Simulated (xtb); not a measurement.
## Frequency calculation of Ga2H2S2Cl4 (part 1 of 2)

System: Ga2H2S2Cl4.
Method: GFN2-xTB (xtb 6.7.1 later snapshot).

The geometry was optimised with GFN2-xTB.

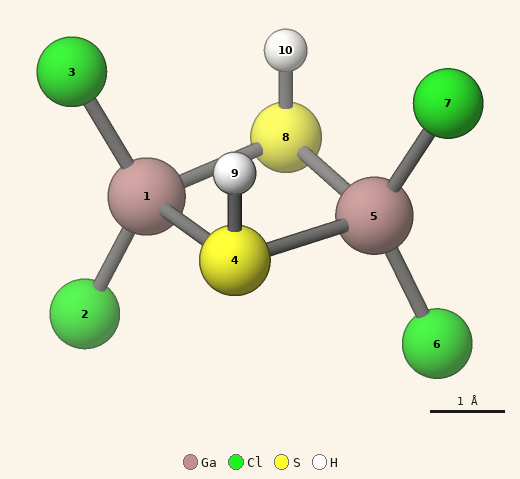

The structure (ball-and-stick view, seen at a tilt; atoms are numbered from 1 in the order of the input). Sticks mark near contacts. Bond lengths as drawn: Cl–Ga 2.08 to 2.10 Å, Ga–S 2.45 Å and H–S 1.34 Å.

**Input (coord)**
```
$coord
     -0.519202252741     -2.550298788750      1.596875267093  ga
      2.214475559143     -5.165282902746      2.664835089164  cl
     -4.394633691862     -2.786098814581      2.411857452860  cl
      0.849942119073      1.643986139379      3.027038895471  s
      1.570249025997      2.125809609375     -1.529412044443  ga
      5.447683574810      2.070535120230     -2.172807098095  cl
     -0.941726116946      4.941444843284     -2.754521491038  cl
     -0.198288962257     -1.907206091279     -2.985200359071  s
     -1.490861631501      2.586657119388      2.872572682044  h
     -2.537637623715     -0.959565131562     -3.131257291244  h
$end
```

**File .CHRG**
```
0
```

**File .UHF**
```
0
```

**File detailed.inp**
```
$hess
   step=0.01
$end
```

Run on 1 thread of Arm Neoverse V1, 24 GiB of memory available, shared host.

Command:
```bash
xtb coord --hess --input detailed.inp --parallel 1 > out.txt 2> xtb.err
```

**Output**
```
* xtb version 6.7.1
   ID    Z sym.   atoms
    1   31 ga     1, 5
    2   17 cl     2, 3, 6, 7
    3   16 s      4, 8
    4    1 h      9, 10

           -------------------------------------------------
          |                Calculation Setup                |
           -------------------------------------------------

          program call               : xtb coord --hess --input detailed.inp --parallel 1
          coordinate file            : coord
          omp threads                :                     1

molecular fragmentation (1/2 indicates fragments):
1111111212
# atoms in fragment 1/2:     8     2
 fragment masses (1/2) :      314.33       33.07
CMA distance (Bohr)    :   3.912
constraining FC (au)   :  0.0500

           -------------------------------------------------
          |                 G F N 2 - x T B                 |
           -------------------------------------------------

      * Hamiltonian:
        H0-scaling (s, p, d)           1.850000    2.230000    2.230000
        zeta-weighting                 0.500000
      * Dispersion:
        s8                             2.700000
        a1                             0.520000
        a2                             5.000000
        s9                             5.000000
      * Repulsion:
        kExp                           1.500000    1.000000
        rExp                           1.000000
      * Coulomb:
        alpha                          2.000000
        third order                    shell-resolved
        anisotropic                    true
        a3                             3.000000
        a5                             4.000000
        cn-shift                       1.200000
        cn-exp                         4.000000
        max-rad                        5.000000

          ...................................................
          :                      SETUP                      :
          :.................................................:
          :  # basis functions                  82          :
          :  # atomic orbitals                  74          :
          :  # shells                           26          :
          :  # electrons                        48          :
          :  max. iterations                   250          :
          :  Hamiltonian                  GFN2-xTB          :
          :  restarted?                      false          :
          :  GBSA solvation                  false          :
          :  PC potential                    false          :
          :  electronic temp.          300.0000000     K    :
          :  accuracy                    1.0000000          :
          :  -> integral cutoff          0.2500000E+02      :
          :  -> integral neglect         0.1000000E-07      :
          :  -> SCF convergence          0.1000000E-05 Eh   :
          :  -> wf. convergence          0.1000000E-03 e    :
          :  Broyden damping             0.4000000          :
          :  net charge                          0          :
          :  unpaired electrons                  0          :
          ...................................................

 iter      E             dE          RMSdq      gap      omega  full diag
   1    -28.4739840 -0.284740E+02  0.174E+01    4.88       0.0  T
   2    -28.5260370 -0.520531E-01  0.119E+01    4.57       1.0  T
   3    -28.5285805 -0.254340E-02  0.129E+00    4.71       1.0  T
   4    -28.5289777 -0.397297E-03  0.609E-01    4.66       1.0  T
   5    -28.5290758 -0.980181E-04  0.162E-01    4.66       1.0  T
   6    -28.5291078 -0.320723E-04  0.115E-01    4.64       1.0  T
   7    -28.5291111 -0.323766E-05  0.130E-01    4.66       1.0  T
   8    -28.5291522 -0.411638E-04  0.525E-02    4.65       1.0  T
   9    -28.5291594 -0.712335E-05  0.106E-02    4.65       3.0  T
  10    -28.5291596 -0.262891E-06  0.505E-03    4.65       6.3  T
  11    -28.5291597 -0.332463E-07  0.400E-03    4.65       7.9  T
  12    -28.5291597 -0.487092E-07  0.198E-03    4.65      15.9  T
  13    -28.5291597 -0.304005E-08  0.116E-03    4.65      27.2  T
  14    -28.5291597 -0.400074E-08  0.491E-04    4.65      64.5  T
  15    -28.5291597  0.530491E-10  0.447E-04    4.65      70.7  T

   *** convergence criteria satisfied after 15 iterations ***

         #    Occupation            Energy/Eh            Energy/eV
      -------------------------------------------------------------
         1        2.0000           -1.0931294             -29.7456
       ...           ...                  ...                  ...
        18        2.0000           -0.4657971             -12.6750
        19        2.0000           -0.4616635             -12.5625
        20        2.0000           -0.4597506             -12.5105
        21        2.0000           -0.4579055             -12.4602
        22        2.0000           -0.4550649             -12.3829
        23        2.0000           -0.4519870             -12.2992
        24        2.0000           -0.4457938             -12.1307 (HOMO)
        25                         -0.2748870              -7.4801 (LUMO)
        26                         -0.2738336              -7.4514
        27                         -0.2136006              -5.8124
        28                         -0.1922240              -5.2307
        29                         -0.1217482              -3.3129
       ...                                ...                  ...
        74                          1.8495333              50.3284
      -------------------------------------------------------------
                  HL-Gap            0.1709067 Eh            4.6506 eV
             Fermi-level           -0.3603404 Eh           -9.8054 eV

 SCC (total)                   0 d,  0 h,  0 min,  0.026 sec
 SCC setup                      ...        0 min,  0.000 sec (  0.396%)
 Dispersion                     ...        0 min,  0.000 sec (  0.146%)
 classical contributions        ...        0 min,  0.000 sec (  0.031%)
 integral evaluation            ...        0 min,  0.004 sec ( 13.851%)
 iterations                     ...        0 min,  0.016 sec ( 62.049%)
 molecular gradient             ...        0 min,  0.006 sec ( 22.958%)
 printout                       ...        0 min,  0.000 sec (  0.509%)

         :::::::::::::::::::::::::::::::::::::::::::::::::::::
         ::                     SUMMARY                     ::
         :::::::::::::::::::::::::::::::::::::::::::::::::::::
         :: total energy             -28.491633997128 Eh    ::
         :: gradient norm              0.000024781577 Eh/a0 ::
         :: HOMO-LUMO gap              4.650609260282 eV    ::
         ::.................................................::
         :: SCC energy               -28.529089230205 Eh    ::
         :: -> isotropic ES            0.031771362576 Eh    ::
         :: -> anisotropic ES          0.001655138438 Eh    ::
         :: -> anisotropic XC         -0.000590206789 Eh    ::
         :: -> dispersion             -0.017632166644 Eh    ::
         :: repulsion energy           0.037455233077 Eh    ::
         :: add. restraining           0.000000000000 Eh    ::
         :: total charge               0.000000000000 e     ::
         :::::::::::::::::::::::::::::::::::::::::::::::::::::

           -------------------------------------------------
          |                Numerical Hessian                |
           -------------------------------------------------
step length          :   0.01000
SCC accuracy         :   0.30000
Hessian scale factor :   1.00000
frozen atoms in %    :   0.00000    0
RMS gradient         :   0.00002
estimated CPU  time      0.02 min

writing file <hessian>, containing the non-mass-weighted Hessian matrix in atomic units (Eₕ/Bohr²).

 projected vibrational frequencies (cm⁻¹)
eigval :       -0.00    -0.00    -0.00    -0.00     0.00     0.00
eigval :       17.43    58.33    60.73    88.92    91.13   100.01
eigval :      105.60   107.26   122.24   129.63   196.19   224.20
eigval :      259.42   264.97   341.40   346.49   404.14   407.76
eigval :      496.94   510.88   530.48   537.85  2327.27  2330.58
           -------------------------------------------------
          |                Property Printout                |
           -------------------------------------------------

    * Orbital Energies and Occupations
```
